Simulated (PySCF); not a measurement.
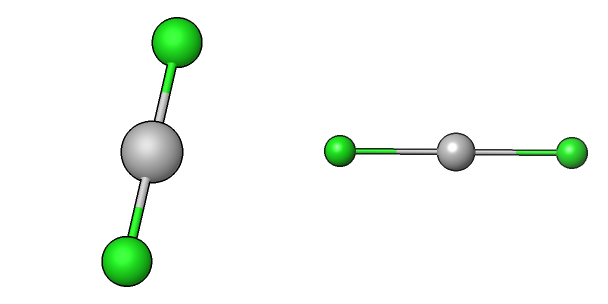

(Drawn from a calculation with PySCF.)

The same structure drawn twice, from different directions. Colours: silver light grey, chlorine green.

Charge −1, singlet.

Q: What is the molecular formula?

A: AgCl2(-), 3 atoms: 1 silver and 2 chlorine.

Q: How many bonds of each kind are drawn?

A: 2 Ag–Cl.

The PBE0-D3(BJ)/def2-SVP geometry optimisation behind this (3 atoms in its input) took 6.3 s of wall time on one thread (processor not recorded).
